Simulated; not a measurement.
# Re3B2: a trial structure relaxed

Aim: relax Re3B2 from this start, A-type sesquioxide type (P-3m1, No. 164), and see where it ends.

Method: DFT PBE, scalar-relativistic, plane waves, PAW.

## Step 1: The starting structure

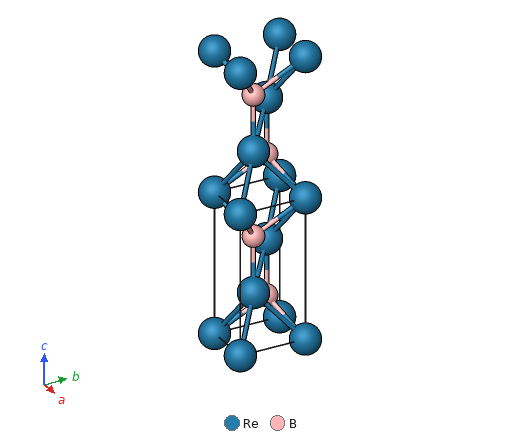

The starting structure, seen slightly off an axis (rhenium blue, boron pink). 1×1×2 cells are drawn. Atoms on the faces are drawn again on the opposite ones.

Structure file:

```
CELL_PARAMETERS angstrom
3.43853 0.00000 0.00000
-1.71926 2.97785 0.00000
0.00000 0.00000 5.34979
ATOMIC_POSITIONS crystal
Re 0.00000 0.00000 0.00000
Re 0.33333 0.66667 0.64500
Re 0.66667 0.33333 0.35500
B 0.33333 0.66667 0.24500
B 0.66667 0.33333 0.75500
```

## Step 2: A first look at the start

Input file input.yaml:

```yaml
crystal:
  lattice:
    - [3.4385270328, 0.0, 0.0]
    - [-1.7192635164, 2.977851762, 0.0]
    - [0.0, 0.0, 5.3497895206]
  atoms:
    - { symbol: Re, position: [0.0, 0.0, 0.0] }
    - { symbol: Re, position: [0.3333333333, 0.6666666667, 0.645] }
    - { symbol: Re, position: [0.6666666667, 0.3333333333, 0.355] }
    - { symbol: B, position: [0.3333333333, 0.6666666667, 0.245] }
    - { symbol: B, position: [0.6666666667, 0.3333333333, 0.755] }
basis:
  ecutwfc: 420
kpoints:
  mp_grid: { grid: [6, 6, 4] }
hamiltonian:
  xc: pbe
scf:
  occupations: { method: gaussian, width: 0.1 }
  lower_state_search: "off"
output:
  forces: true
  stress: true
  eigenvalues: true
```

Started as:

```
$ dft run input.yaml --threads 1 --pin off --max-ram 2560MiB --backend cpu --events-out ev --progress --plain --runs-dir out
```

The log of the run, cut to the lines that bear on the results:

```text
Warning: RAYON_NUM_THREADS=1 ignored (pool sized by the plan → 1); use --threads N
[...]
Pseudopotentials: kind: paw
Pseudopotential: Re, paw, valence charge 15, recommended cutoff 420 eV (normal), Re.paw
Pseudopotential: B, paw, valence charge 3, recommended cutoff 420 eV (normal), B.paw
Functional definition: PBE
[...]
Crystal: 5 atoms, lattice volume = 54.779 Å³
Basis set: ecut = 420 eV, 1085 PW (Γ), exchange–correlation on 48×48×72 points (8 copies of the dense FFT grid, shifted against one another)
Bands: 31, of which v1, the nominal top of the filled ones, is band 26 counted from 1 (25 counted from 0)
Symmetry: 12 space group operations
Space group: P-3m1 (ITA 164), of the structure as read, at distance tolerance 3.8e-5 Å
[...]
SCF converged after 6 iterations
Free energy (F): -32913.448058 eV
[...]
E sigma→0 (E₀):  -32913.437486 eV
Entropy (-TS):   -0.021143 eV (-4.229 meV/atom)
Fermi energy:    22.673908 eV
[...]
--- Forces (eV/Å), atoms counted from 1 ---
  atom   1  Re     0.00000000     0.00000000     0.00000000
  atom   2  Re     0.00000000    -0.00000000     2.00632272
  atom   3  Re    -0.00000000     0.00000000    -2.00632272
  atom   4  B     -0.00000000    -0.00000000    -2.15776879
  atom   5  B      0.00000000     0.00000000     2.15776879
[...]
--- Stress (GPa, compression-positive) ---
       43.255435      -0.000000       0.000000
       -0.000000      43.255435       0.000000
        0.000000       0.000000      52.453007
  P = ⅓ Tr σ = 46.3213 GPa (463.213 kbar)
--- Band table (eV; the first three rows and the last of 24) ---
[...]
```

It took 1 s on 1 thread of Intel Xeon 6975P-C (Granite Rapids), shared host; peak memory 0.38 GiB.

The probe gives pressure 46.3 GPa, largest force 2.16 eV/Å, gap on this mesh none (metal). With stress or forces this large, a rough relaxation on a coarse mesh goes ahead of the careful one.

(Part 1 of 4 ends here.)
